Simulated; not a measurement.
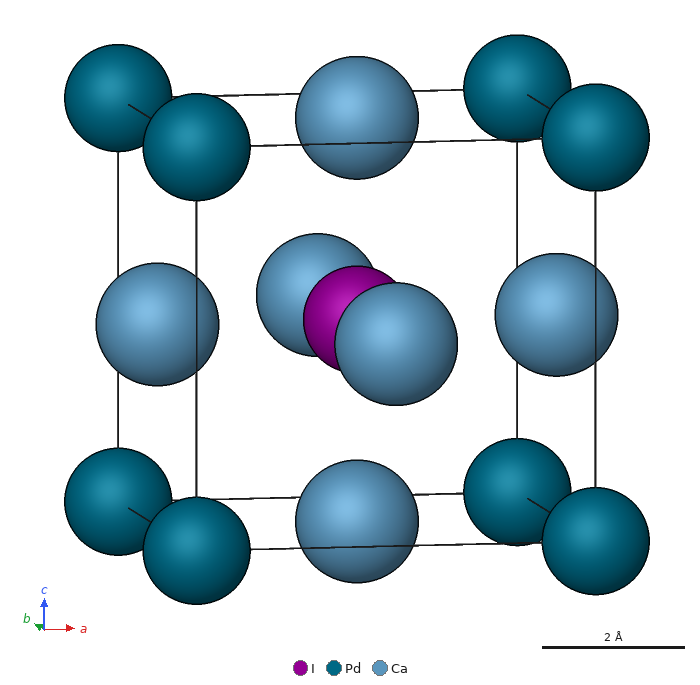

Spheres-only drawing of the structure, looking slightly off an axis. One simulation cell is framed, with atoms on its boundary repeated.

Calculation details: unnamed code, DFT, PAW plane waves, r2SCAN; a kinetic-energy cutoff of 500 eV, a 7×7×7 k-point grid, Fermi-Dirac smearing of 0.016 eV, no spin polarisation.

**List the Bader charges.**

Ca +1.20 e; Pd -2.20 e; I -1.41 e.

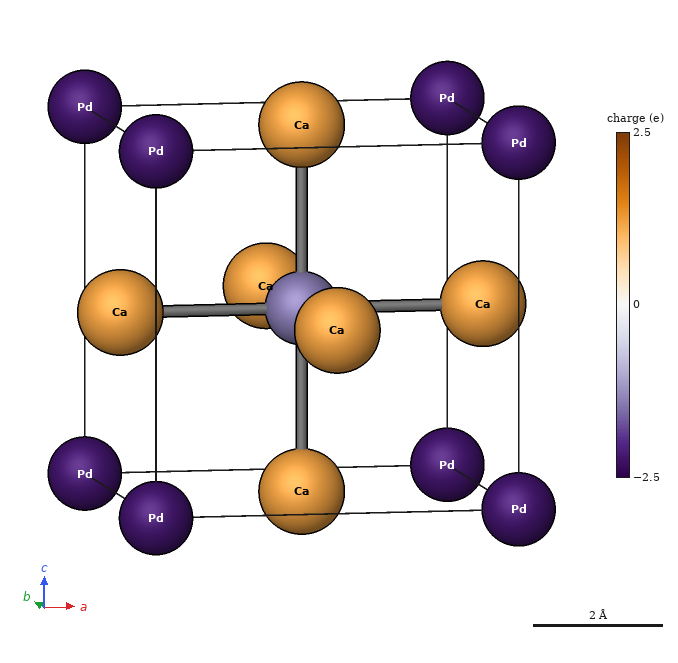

The atoms coloured by those charges.

The cell started as a generated cell, made by putting these elements into a known structure type (the compound may or may not exist in this form). Relaxation method: DFT, PAW plane waves, r2SCAN.

The run behind this (5 atoms in its input) took 91 s (wall time) on 2 threads of Arm Neoverse V1, with a peak memory of 0.93 GiB. The host was shared with other jobs. The program was a development build.
